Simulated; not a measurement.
# Cu(110) / 1 × (1 Rh(110), 1 Cu(110)) / Cu(110): do interface resistances add?, part 2 of 3

Do coherent reflections add up in Cu(110) / 1 × (1 Rh(110), 1 Cu(110)) / Cu(110)?

unnamed code; plane-wave DFT, PBE, PAW files; ballistic transport by layer matching (Landauer), zero bias.

So far. Step 2 (With 1 film): The lead's potential steps by 36 meV from period to period, which the log calls too much for a lead. The program estimates the junction's conductance to 4.3 % from the k-mesh, 0 % from the leads' distance from neutral and 7.7 % from their steps. Step 3 (With 2 films, k-mesh 15×11×2, bilayers 2): The conductance of the junction is 6.2e14 S/m², 20 % under the 7.7e14 S/m² of the last finished run.

### 4. With 4 films, k-mesh 15×10×1, bilayers 4

The stack now holds 4 films; the k-mesh follows the cell, and the energies span -0.27 to 0.27 eV.

System of this step: Cu(110) / 4 × (1 Rh(110), 1 Cu(110)) / Cu(110). The cell holds 19 atoms: 15 Cu and 4 Rh. Its edges and angles: a = 2.556 Å, b = 3.615 Å, c = 25.221 Å, α = 85.9°, β = 87.1°, γ = 90.0°. It derives from Cu and Rh. Regions: lead, 12 atoms (12 Cu); films, 7 atoms (4 Rh and 3 Cu). The structure is stacked along c, and the current runs across the ab planes.

Contents of input.yaml:

```yaml
crystal:
  lattice:
    - [2.5561627297, 0.0, 0.0]
    - [0.0, 3.61496, 0.0]
    - [1.2780813649, 1.80748, 25.1240197763]
  atoms:
    - { symbol: Cu, position: [0.9872822763, 0.9872822763, 0.0254354474] }
    - { symbol: Cu, position: [0.461846829, 0.461846829, 0.0763063421] }
    - { symbol: Cu, position: [0.9364113816, 0.9364113816, 0.1271772368] }
    - { symbol: Cu, position: [0.4109759342, 0.4109759342, 0.1780481315] }
    - { symbol: Cu, position: [0.8855404869, 0.8855404869, 0.2289190262] }
    - { symbol: Cu, position: [0.3601050395, 0.3601050395, 0.2797899209] }
    - { symbol: Rh, position: [0.8325787797, 0.8325787797, 0.3348424407] }
    - { symbol: Cu, position: [0.3050525198, 0.3050525198, 0.3898949605] }
    - { symbol: Rh, position: [0.7775262599, 0.7775262599, 0.4449474802] }
    - { symbol: Cu, position: [0.25, 0.25, 0.5] }
    - { symbol: Rh, position: [0.7224737401, 0.7224737401, 0.5550525198] }
    - { symbol: Cu, position: [0.1949474802, 0.1949474802, 0.6101050395] }
    - { symbol: Rh, position: [0.6674212203, 0.6674212203, 0.6651575593] }
    - { symbol: Cu, position: [0.1398949605, 0.1398949605, 0.7202100791] }
    - { symbol: Cu, position: [0.6144595131, 0.6144595131, 0.7710809738] }
    - { symbol: Cu, position: [0.0890240658, 0.0890240658, 0.8219518685] }
    - { symbol: Cu, position: [0.5635886184, 0.5635886184, 0.8728227632] }
    - { symbol: Cu, position: [0.038153171, 0.038153171, 0.9236936579] }
    - { symbol: Cu, position: [0.5127177237, 0.5127177237, 0.9745645526] }
kpoints:
  mp_grid: { grid: [15, 10, 1] }
hamiltonian:
  xc: pbe
scf:
  occupations: { method: fermi_dirac, width: 0.1 }
output:
  transmission:
    leads: [[0, 1]]
    kmesh: [28, 20]
    e_range: [-0.27, 0.27]
    de: 0.036
  write_potential: true
  write_density: true
  volumetric_format: npy
```

The run is started by

```console
dft run input.yaml --threads 4 --pin off --max-ram 8192MiB --backend cpu --events-out ev --progress --plain --runs-dir out
```

Numbers of over 12 decimals in the logs are rounded to 6 here.

The log of the run:

```text
[...]
Crystal: 19 atoms, lattice volume = 232.157 Å³
Basis set: ecut = 420 eV, 4561 PW (Γ)
Bands: 212, of which v1, the nominal top of the filled ones, is band 177 counted from 1 (176 counted from 0)
Symmetry: 2 space group operations
k-points: 76 of 150
[...]
--- Transmission ---
  basis      : 85 plane waves across, 37 finite elements along
  points     : 282, standing for a mesh of 28 x 20
[...]
filled         : 13.8 meV over the level at which it is neutral
    channels       : 1.366071e0 a spin
[...]
slowest decay  : 0.0772 /Å at (0.1071, 0.5000)
  junction   : crystal 0 to crystal 0, 0.00 to 22.57 Å
    transmission   : 6.768628e-1 a spin
[...]
resistance     : 9.0076e-4 Ω µm² beyond half of each lead's own
[key lines of the parts left out:]
SCF converged after 12 iterations
Free energy (F): -124988.162469 eV
Fermi energy:    17.980599 eV
```

It took 14 min on 4 threads of Arm Neoverse N1, shared host; peak memory 2.9 GiB; 52 min of CPU time.

Numbers from this step:

```
free energy                                                                : -124988.1625 eV
energy at zero smearing                                                    : -124987.9083 eV
Fermi energy                                                               : 17.98 eV
step of the lead's potential                                               : 32.8 meV
estimated errors of the lead's conductance                                 : 0, 4.1, 0 % (band edges, k-mesh, distance from neutral)
conductance of the junction                                                : 5.63e14 S/m²
junction conductance per cell                                              : 0.6715 G₀
estimated errors of the junction's conductance                             : 0.1, 0, 5.6, 27, 0.9 % (energy step, band edges, k-mesh, leads' steps, distance from neutral)
area resistance that the stack adds (contact term taken off, spin by spin) : 0.9008 fΩ m²
```

Per spin. Transmission, zone mean against energy, zero at the Fermi level:

| energy (eV) | transmission, zone mean |
| --- | --- |
| -0.270 | 0.614 |
| -0.234 | 0.601 |
| -0.198 | 0.634 |
| -0.162 | 0.646 |
| -0.126 | 0.679 |
| -0.090 | 0.638 |
| -0.054 | 0.612 |
| -0.018 | 0.668 |
| 0.018 | 0.677 |
| 0.054 | 0.696 |
| 0.090 | 0.701 |
| 0.126 | 0.681 |
| 0.162 | 0.702 |
| 0.198 | 0.710 |
| 0.234 | 0.708 |
| 0.270 | 0.727 |

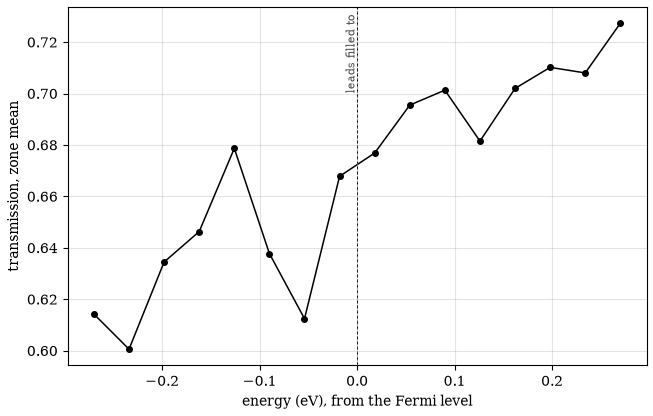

Transmission, zone mean, plotted against energy.

The conductance of the junction is 5.6e14 S/m², 8.7 % under the 6.2e14 S/m² of the last finished run, no more than the error estimates, leads' steps apart, of 4.7 and 5.6 % together. The estimate from the leads' steps, 27 %, is larger still.

### 5. The ladder

Times are for 4 threads of Arm Neoverse N1, shared host. The series side by side:

| no. | bilayers | area resistance that the stack adds (contact term taken off, spin by spin) (fΩ m²) | conductance of the junction (S/m²) | time | memory (GiB) |
| --- | --- | --- | --- | --- | --- |
| 1 | 1 | 0.4268 | 7.68e14 | 45 min | 3.6 |
| 2 | 2 | 0.7462 | 6.17e14 | 20 min | 3.4 |
| 3 | 4 | 0.9008 | 5.63e14 | 14 min | 2.9 |

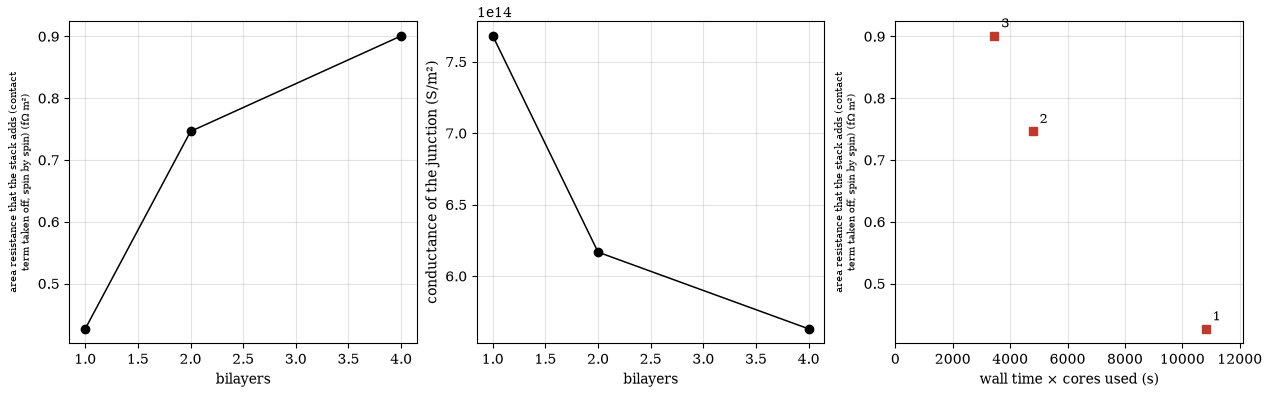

The series as plots; the last panel sets the first result against cost, with the runs numbered as in the table.

### 6. With 6 films, k-mesh 15×10×1, bilayers 6

System of this step: Cu(110) / 6 × (1 Rh(110), 1 Cu(110)) / Cu(110). The cell holds 23 atoms: 17 Cu and 6 Rh. Cell: a = 2.556 Å, b = 3.615 Å, c = 30.736 Å, α = 86.6°, β = 87.6°, γ = 90.0°. It derives from Cu and Rh. Regions: lead, 12 atoms (12 Cu); films, 11 atoms (6 Rh and 5 Cu). The structure is stacked along c, and the current runs across the ab planes.

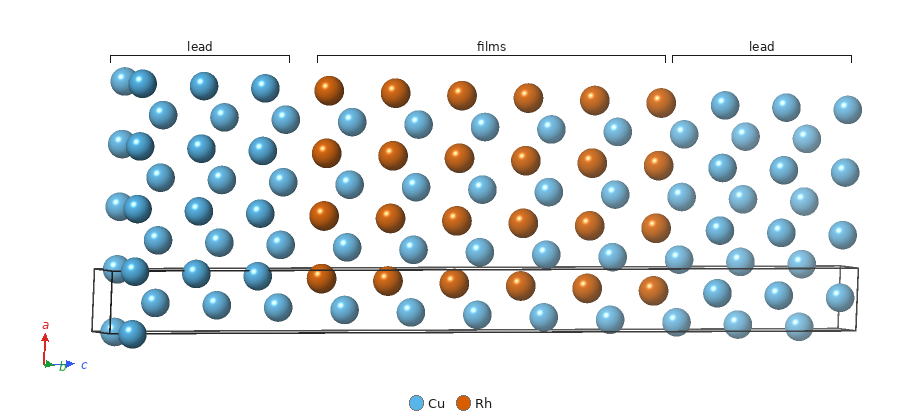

The cell of this step (copper blue, rhodium orange). 4×1×1 cells are drawn. Some periodic images of atoms are drawn too.

Contents of input.yaml:

```yaml
crystal:
  lattice:
    - [2.5561627297, 0.0, 0.0]
    - [0.0, 3.61496, 0.0]
    - [1.2780813649, 1.80748, 30.6565821578]
  atoms:
    - { symbol: Cu, position: [0.9895774311, 0.9895774311, 0.0208451379] }
    - { symbol: Cu, position: [0.4687322932, 0.4687322932, 0.0625354137] }
    - { symbol: Cu, position: [0.9478871553, 0.9478871553, 0.1042256895] }
    - { symbol: Cu, position: [0.4270420174, 0.4270420174, 0.1459159653] }
    - { symbol: Cu, position: [0.9061968795, 0.9061968795, 0.187606241] }
    - { symbol: Cu, position: [0.3853517416, 0.3853517416, 0.2292965168] }
    - { symbol: Rh, position: [0.862793118, 0.862793118, 0.274413764] }
    - { symbol: Cu, position: [0.3402344944, 0.3402344944, 0.3195310112] }
    - { symbol: Rh, position: [0.8176758708, 0.8176758708, 0.3646482584] }
    - { symbol: Cu, position: [0.2951172472, 0.2951172472, 0.4097655056] }
    - { symbol: Rh, position: [0.7725586236, 0.7725586236, 0.4548827528] }
    - { symbol: Cu, position: [0.25, 0.25, 0.5] }
    - { symbol: Rh, position: [0.7274413764, 0.7274413764, 0.5451172472] }
    - { symbol: Cu, position: [0.2048827528, 0.2048827528, 0.5902344944] }
    - { symbol: Rh, position: [0.6823241292, 0.6823241292, 0.6353517416] }
    - { symbol: Cu, position: [0.1597655056, 0.1597655056, 0.6804689888] }
    - { symbol: Rh, position: [0.637206882, 0.637206882, 0.725586236] }
    - { symbol: Cu, position: [0.1146482584, 0.1146482584, 0.7707034832] }
    - { symbol: Cu, position: [0.5938031205, 0.5938031205, 0.812393759] }
    - { symbol: Cu, position: [0.0729579826, 0.0729579826, 0.8540840347] }
    - { symbol: Cu, position: [0.5521128447, 0.5521128447, 0.8957743105] }
    - { symbol: Cu, position: [0.0312677068, 0.0312677068, 0.9374645863] }
    - { symbol: Cu, position: [0.5104225689, 0.5104225689, 0.9791548621] }
kpoints:
  mp_grid: { grid: [15, 10, 1] }
hamiltonian:
  xc: pbe
scf:
  occupations: { method: fermi_dirac, width: 0.1 }
output:
  transmission:
    leads: [[0, 1]]
    kmesh: [28, 20]
    e_range: [-0.27, 0.27]
    de: 0.036
  write_potential: true
  write_density: true
  volumetric_format: npy
```

The log of the run:

```text
Warning: crystal.symmetry: narrowed to the stabiliser of the k-point mesh — unitary ops 8 → 2; excluded 6 operations that carry a point of the 15×10×1 mesh (shift [0, 0, 0]) off the mesh (the run samples exactly the mesh kpoints.mp_grid names, as under crystal.symmetry.detect: false, and its converged state has the mesh's symmetry, not the crystal's; ε∞, the Born charges and the force constants of a linear response (`dielectric:` by the response, `phonons.method: dfpt`) are averaged over those of the crystal's operations that the state keeps within a tolerance, where `mesh_tensors`, `unaveraged_element` or `gamma_mean_max_change_ev_ang2` stands beside them; [rest of the remark cut]
Engine: dft, aarch64-unknown-linux-gnu
Pseudopotentials: kind: paw
Pseudopotential: Cu, paw, valence charge 19, recommended cutoff 420 eV (normal), Cu.paw
Pseudopotential: Rh, paw, valence charge 17, recommended cutoff 420 eV (normal), Rh.paw
Functional definition: PBE
  parameter kappa = 0.804
  parameter beta = 0.066725
  exchange = pbe_x(kappa = kappa, mu = beta*pi^2/3)
  correlation = pbe_c(beta = beta)
Crystal: 23 atoms, lattice volume = 283.280 Å³
Basis set: ecut = 420 eV, 5549 PW (Γ)
Bands: 255, of which v1, the nominal top of the filled ones, is band 213 counted from 1 (212 counted from 0)
Symmetry: 2 space group operations
k-points: 76 of 150
Non-local potential: Cu, projectors of the file, l = 0: 3, l = 1: 2, l = 2: 3, l = 3: 1
Non-local potential: Rh, projectors of the file, l = 0: 3, l = 1: 2, l = 2: 2, l = 3: 1
PAW form: soft (Blöchl's): semilocal exchange-correlation on the pseudo side does not see the compensation charge
PAW one-centre angular grid: Cu, 590 points (default); XC on 64 Gauss nodes
PAW one-centre angular grid: Rh, 590 points (default); XC on 64 Gauss nodes
Initial density: superposition of atomic densities (neutral atoms: chi_scale 0, normalization atom), corrected by the library's trained network
Initial wavefunctions: pseudopotential atomic-orbital guess
Functional: x = pbe(κ = 0.804, μ = 0.219515), c = pbe(β = 0.066725)
SCF iter   1: F=—  HF=-151043.797086 eV  |F-HF|=—  |Δ(HF+E_count)|=         —  Δρ=1.26e-2  dr2=1.41e1  ethr=1.77e-3  ⟨swp⟩=4.8  Hψ=58077  notcnv=0  defer=1482
preconditioner: auto → Kerker (q_TF=auto, 2.919 Å⁻¹)  [metal: Δε(μ)=0.001 eV  Ē_g=9.253 eV  σ=0.100 eV  W_gap=0.00  n_scr=104 (ndim 8)  ℏωp=34.2 eV  f_vac=0.000  D(μ)=22.66/eV (n_scr^D=282)]
SCF iter   2: F=—  HF=-151043.760346 eV  |F-HF|=—  |Δ(HF+E_count)|=   3.67e-2  Δρ=5.62e-3  dr2=5.65e0  ethr=1.77e-3  ⟨swp⟩=1.0  Hψ=22352  notcnv=0  defer=1498
SCF iter   3: F=—  HF=-151043.733405 eV  |F-HF|=—  |Δ(HF+E_count)|=   2.69e-2  Δρ=3.83e-3  dr2=1.27e0  ethr=1.33e-3  ⟨swp⟩=1.0  Hψ=17490  notcnv=0  defer=1573
SCF iter   4: F=—  HF=-151043.725330 eV  |F-HF|=—  |Δ(HF+E_count)|=   8.08e-3  Δρ=1.24e-3  dr2=6.30e-2  ethr=2.98e-4  ⟨swp⟩=1.0  Hψ=17490  notcnv=0  defer=1607
SCF iter   5: F=—  HF=-151043.724559 eV  |F-HF|=—  |Δ(HF+E_count)|=   7.71e-4  Δρ=6.18e-4  dr2=1.13e-2  ethr=1.48e-5  ⟨swp⟩=1.0  Hψ=17490  notcnv=0  defer=1607
SCF iter   6: F=—  HF=-151043.724349 eV  |F-HF|=—  |Δ(HF+E_count)|=   2.10e-4  Δρ=4.90e-4  dr2=1.13e-3  ethr=2.66e-6  ⟨swp⟩=1.0  Hψ=17490  notcnv=0  defer=1607
SCF iter   7: F=—  HF=-151043.724272 eV  |F-HF|=—  |Δ(HF+E_count)|=   7.66e-5  Δρ=6.92e-5  dr2=1.27e-4  ethr=2.65e-7  ⟨swp⟩=2.1  Hψ=24437  notcnv=0  defer=1607
SCF iter   8: F=—  HF=-151043.724277 eV  |F-HF|=—  |Δ(HF+E_count)|=   4.64e-6  Δρ=4.54e-5  dr2=2.12e-5  ethr=2.99e-8  ⟨swp⟩=1.4  Hψ=17699  notcnv=0  defer=1607
SCF iter   9: F=—  HF=-151043.724153 eV  |F-HF|=—  |Δ(HF+E_count)|=   1.23e-4  Δρ=1.71e-5  dr2=1.76e-6  ethr=4.98e-9  ⟨swp⟩=1.9  Hψ=19475  notcnv=0  defer=1644
SCF iter  10: F=—  HF=-151043.724153 eV  |F-HF|=—  |Δ(HF+E_count)|=   2.29e-8  Δρ=1.62e-5  dr2=2.65e-6  ethr=4.14e-10  ⟨swp⟩=2.0  Hψ=32871  notcnv=0  defer=1644
SCF iter  11: F=—  HF=-151043.724153 eV  |F-HF|=—  |Δ(HF+E_count)|=   9.83e-8  Δρ=4.48e-6  dr2=3.44e-7  ethr=4.14e-10  ⟨swp⟩=2.0  Hψ=21586  notcnv=0  defer=1644
SCF iter  12: F=-151043.724153 eV  HF=-151043.724153 eV  |F-HF|=2.37e-8  |Δ(HF+E_count)|=   1.18e-8  Δρ=1.32e-6  dr2=2.41e-8  ethr=2.35e-11  ⟨swp⟩=6.9  Hψ=61880  notcnv=0
SCF 1 converged in 12 iterations: F = -151043.724153 eV  dr2 = 2.41e-8
[...]
WARN: the run was ended behind the SCF: a stop after 874 completed steps of the transmission. The result of record stands; what else was asked for is given out only as far as it was finished by then, or is formed of that. The run will not end as completed
SCF converged after 12 iterations
Free energy (F): -151043.724153 eV
Harris-Foulkes:  -151043.724153 eV  (|F-HF|=2.37e-8)
Internal energy: -151043.009874 eV  (E = F + TS)
E sigma→0 (E₀):  -151043.367013 eV
Entropy (-TS):   -0.714279 eV (-31.056 meV/atom)
Fermi energy:    18.261453 eV
--- Per-component energies (eV) ---
  E_band       = -6496.240544
  E_kinetic    = 8546.674665
  E_local      = -88946.753926  (includes V_loc(G=0)·N_el)
  E_nonlocal   = 8752.457742
  E_hartree    = 39040.542222
  E_xc         = -2856.437449
  E_vxc        = -3639.576288  (∫ρ·V_xc dr)
  E_paw        = -49781.967928  (= ΣΔE_a)
  E_vpaw       = -9290.114133  (= ΣTr[D̂ρ^β])
  E_aug_tail   = 0.009881  (compensation charges beyond the density's cutoff)
  E_ewald      = -65797.535080
  E_smearing   = -0.714279  (= −TS)
  E_closure    = 0.000000  (closes the sum)
  Σ components = -151043.724153   (vs F -151043.724153, Δ=0.00e0)
--- Band table (eV; the first three rows and the last of 76) ---
  k-point 0: bands = [... 209 lower, 18.1568, 18.2039, 18.2343, 18.3160, 18.3307, 18.4244, 18.4813, 18.4997, ... 38 higher]
  k-point 1: bands = [... 209 lower, 18.1487, 18.2087, 18.2712, 18.3139, 18.3594, 18.3700, 18.4619, 18.4659, ... 38 higher]
  k-point 2: bands = [... 209 lower, 18.0891, 18.1270, 18.2204, 18.2955, 18.3033, 18.3187, 18.3389, 18.3973, ... 38 higher]
  k-point 75: bands = [... 209 lower, 18.4880, 18.5667, 18.5917, 18.7866, 18.9519, 19.0634, 19.2776, 19.3223, ... 38 higher]
Error: SIGTERM received: cancelled by the caller after 874 completed steps of the transmission, in an analysis behind the self-consistent cycle: that cycle's result was reported, and what else the deck asks for behind it is given out only as far as it was finished by then, or is formed of that: a resume of the run directory makes the rest
```

Wall time 18 min (4 threads); peak memory 4.1 GiB.

The run was cut off at the time limit after its SCF cycle had converged; no result of it is taken.

The program's message: “Error: SIGTERM received: cancelled by the caller after 874 completed steps of the transmission, in an analysis behind the self-consistent cycle: that cycle's result was reported, and what else the dec …”

[end of part 2 of 3]

[Logs are printed without paths, hosts, clocks, repeated set-up lines and the standing remarks that a program may print on its own settings, such as how far it seeks lower states.]

[Hosts, paths, dates, database ids (printed as entryN), source tags and the programs' standing remarks are cut or masked in the printed files.]
